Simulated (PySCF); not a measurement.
**SnNH5 (SMILES [NH2][SnH3]): HF/def2-SVP (density fitting, core potential, max memory mb 1860)**

Wanted: a geometry optimisation of SnNH5. Input form: a Python script.

The results are computed with PySCF 2.14.0.

## (1) The system as given

The species is SnNH5 (7 atoms), meant as a singlet with charge 0. As SMILES, `[NH2][SnH3]`. The shape is that of a PBE0-D4/def2-TZVP optimisation. The run starts from this shape.

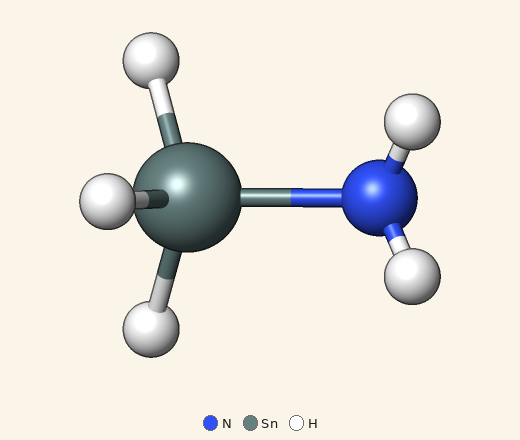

The structure, seen from a chosen angle (nitrogen blue, tin teal, hydrogen white).

## (2) A geometry optimisation at HF/def2-SVP (density fitting, core potential, max memory mb 1860)

The input, mol.xyz:

```xyz
7
H5NSn
N     -0.499600    -1.183300     0.116600
Sn     0.136800     0.730400    -0.135600
H     -0.001800    -1.844500    -0.466500
H     -0.413700    -1.504900     1.072700
H     -0.115800     1.092800    -1.781700
H     -0.836300     1.684400     0.888000
H      1.791700     0.957100     0.260900
```

The input, run.py:

```python
# [NH2][SnH3]
from pyscf import gto, scf
from pyscf import df
from pyscf.geomopt.geometric_solver import kernel as optimise

mol = gto.M(
    atom='mol.xyz',
    max_memory=1860,
    basis='def2-svp',
    ecp={'Sn': 'def2-svp'},
    verbose=3,
)

mf = scf.RHF(mol)
mf = mf.density_fit(auxbasis=df.aug_etb(mol, beta=2.0))
mf.conv_tol = 1e-10
converged, mol_eq = optimise(mf, maxsteps=60, convergence_set='GAU_TIGHT')
print('converged:', converged)
print(mol_eq.tostring())

mf.reset(mol_eq)
mol = mol_eq
mf.kernel()
if not mf.converged:
    mf = mf.newton().run(mf.mo_coeff, mf.mo_occ)
e_tot = mf.e_tot
print('E(%s) = %.9f' % ('HF', e_tot))
```

On the command line:

```sh
$ OMP_NUM_THREADS=1 python run.py
```

What it wrote:

```text
convergence_set           GAU_TIGHT
[... 37 lines left out ...]
> Convergence Criteria:
[... 19 lines left out ...]
WARN: Mole.unit (angstrom) is changed to Bohr
[... 13 lines left out ...]
Step    0 : Gradient = 5.960e-03/1.192e-02 (rms/max) Energy = -270.6294516817
[... 37 lines left out ...]
converged SCF energy = -270.629962280475
[... 49 lines left out ...]
converged SCF energy = -270.630048985153
[... 49 lines left out ...]
converged SCF energy = -270.630050940636
[... 49 lines left out ...]
converged SCF energy = -270.6300509606
[... 38 lines left out ...]
Converged! =D
[... 1 line left out ...]
converged: True
N          -0.44768228       -1.18790990        0.13139251
Sn          0.14358742        0.73960560       -0.13582501
H          -0.03462391       -1.87900082       -0.46835651
H          -0.44759342       -1.53891328        1.07198695
H          -0.11494965        1.10824441       -1.78362070
H          -0.83471762        1.69915509        0.88404919
H           1.79727946        0.99081891        0.25477356
converged SCF energy = -270.630050960841
E(HF) = -270.630050961
```

It took 14 s on 1 thread of Arm Neoverse V1, shared host; peak memory 0.18 GiB.

The path in brief:

| step | energy from the first frame kept (eV) | largest force (eV/Å) |
| --- | --- | --- |
| 0 | 0.0000 | 0.6128 |
| 1 | -0.0099 | 0.3172 |
| 2 | -0.0139 | 0.1369 |
| 3 | -0.0159 | 0.0462 |
| 4 | -0.0163 | 0.0171 |
| 5 | -0.0163 | 0.0057 |
| 6 | -0.0163 | 0.0027 |
| 7 | -0.0163 | 0.0009 |
| 8 | -0.0163 | 0.0001 |
| 9 | -0.0163 | 0.0001 |

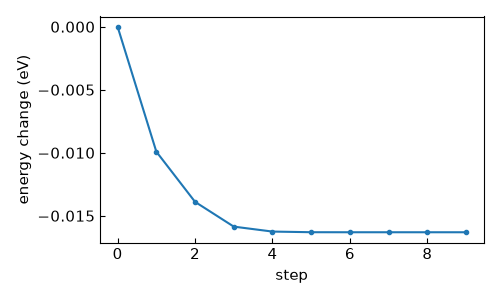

Energy along the run.

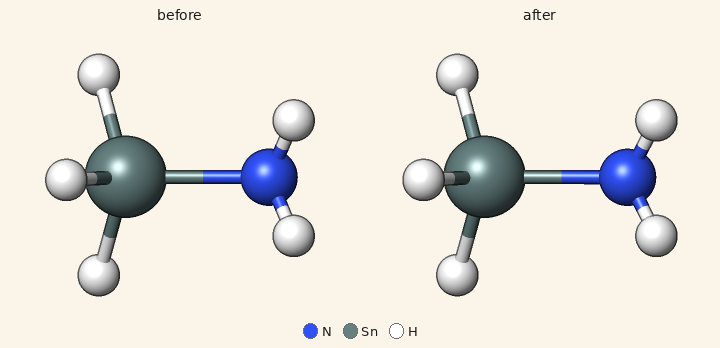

Before and after, at one scale.

After the run. Bond lengths: N1–Sn2 2.034 Å, N1–H3 1.004 Å, N1–H4 1.004 Å, Sn2–H5 1.708 Å, Sn2–H6 1.708 Å, Sn2–H7 1.718 Å. Angles: N1–Sn2–H5 106.7°, N1–Sn2–H6 106.7°, N1–Sn2–H7 112.9°, Sn2–N1–H3 117.0°, Sn2–N1–H4 117.0°, H5–Sn2–H6 111.6°, H5–Sn2–H7 109.5°, H6–Sn2–H7 109.5°, H3–N1–H4 108.6°.

## (3) Outcome

Level: HF/def2-SVP (density fitting, core potential, max memory mb 1860).

```
               quantity          value
total energy at the end  -270.63005 Eh
          dipole moment         1.05 D
            HOMO energy      -10.39 eV
            LUMO energy        3.16 eV
          HOMO–LUMO gap       13.55 eV
```

At the final geometry: Bond lengths: N1–Sn2 2.034 Å, N1–H3 1.004 Å, N1–H4 1.004 Å, Sn2–H5 1.708 Å, Sn2–H6 1.708 Å, Sn2–H7 1.718 Å. Angles: N1–Sn2–H5 106.7°, N1–Sn2–H6 106.7°, N1–Sn2–H7 112.9°, Sn2–N1–H3 117.0°, Sn2–N1–H4 117.0°, H5–Sn2–H6 111.6°, H5–Sn2–H7 109.5°, H6–Sn2–H7 109.5°, H3–N1–H4 108.6°. The optimisation took 9 steps and changed the energy by -0.016 eV. Mulliken charges run from -0.61 on N1 to +0.86 on Sn2; they depend strongly on the basis.
